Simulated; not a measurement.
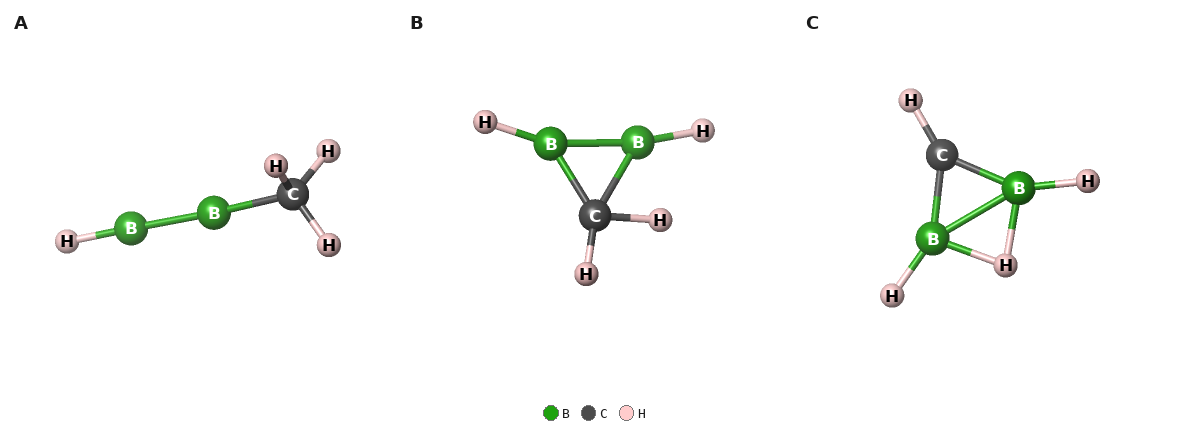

3 stationary structures of one formula. Geometries: PBE-D4/def2-SVP. Electronic energies: PBE-D4/def2-SVP, without zero-point energy. No frequency run is at hand to confirm each as a minimum. Each is one conformer, not always the lowest.

Which structure is the most stable?

C is lowest (C2v); B lies 1.299 eV above it (Cs), A lies 3.009 eV above it.

Timing: 3 timed runs behind this (inputs of 7 atoms) took 8.5 to 34 s of wall time each, on 2 threads of Intel Xeon Platinum 8259CL. The hosts were shared, and the program was a development build.
